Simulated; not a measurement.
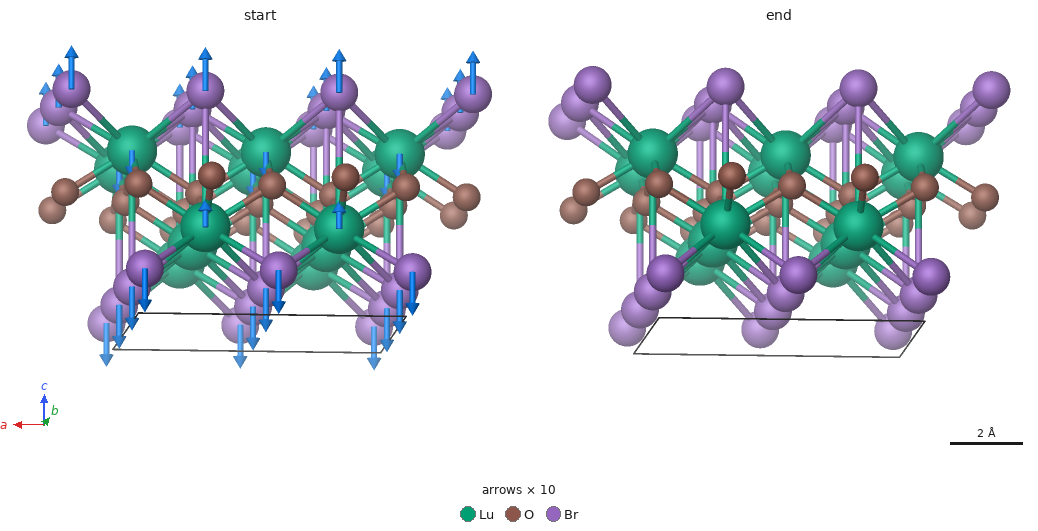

The structure of a slab of composition LuBrO (coarse preliminary run) before (left) and after (right) a relaxation, at one scale. The blue arrows give the displacements (the part carried along by the change of the cell is left out), magnified 10 times.

The picture is a ball-and-stick view of the 2 × 2 repeat of the cell, outlined in the plane, without the vacuum, seen from a free direction.

Theory: DFT PBE+D3(BJ), scalar-relativistic, plane waves, PAW. Settings: plane-wave cutoff 420 eV; k-point mesh 6 × 6 × 1; occupations gaussian; smearing width 0.1 eV; no spin polarisation; cell and atoms relaxed; force threshold 0.05 eV/Å; at most 80 steps.

**Summarise the run.**

Over 4 accepted moves (5 points after the start) the energy falls by 0.278 eV per cell of the calculation. Largest force component: 2.1 eV/Å at the start, 0.0047 eV/Å at the end. The SCF was repeated once at an unchanged geometry on a basis and grid sized afresh for the cell, which shifted the energy by 2.5 meV per cell of the calculation at most. The largest moves, 0.12 Å, are those of Br atoms. Largest moves by element: Br 0.12 Å, Lu 0.08 Å. O stays in place. In the plane the drawn cell goes a 7.555 → 7.504 Å (−0.7 %), b 7.555 → 7.504 Å (−0.7 %). Some distances before and after: Lu–Lu 3.591 → 3.471 Å, Br–Lu 3.046 → 3.134 Å, Lu–O 2.238 → 2.184 Å, Br–Lu 3.863 → 3.906 Å. Bond angles that change, for instance: Lu–Br–Lu 122.6° → 115.7°, Lu–O–Lu 115.1° → 118.4°, Lu–Br–Lu 76.7° → 73.5°. The run took 28 s on 4 threads of Arm Neoverse V2 (shared host), peak memory 1 GiB.
